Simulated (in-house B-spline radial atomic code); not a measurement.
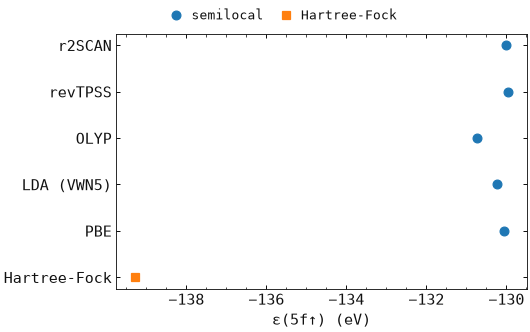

The Pu⁹⁺ ion in the configuration [Xe] 4f14 5d10 5f3 6s2 6p2 (high spin). All runs are non-relativistic, spin-polarised and spherical, computed with an in-house B-spline radial code. Hartree-Fock is the average over the configuration. The plot shows the eigenvalue (eV) of the 5f up orbital by 6 methods.

> How much do the methods differ, and in which order?

The deepest is Hartree-Fock (−139.3) and the shallowest revTPSS (−130.0), a spread of 9.34 eV. In order (eV): Hartree-Fock (−139.3), OLYP (−130.7), LDA (VWN5) (−130.2), PBE (−130.1), r2SCAN (−130.0), revTPSS (−130.0). On the whole, exact exchange removes self-interaction and deepens occupied levels.

Run times: 6 timed runs behind this took 0.2 to 0.36 s of wall time each (median 0.32 s), on one thread (processor not recorded).
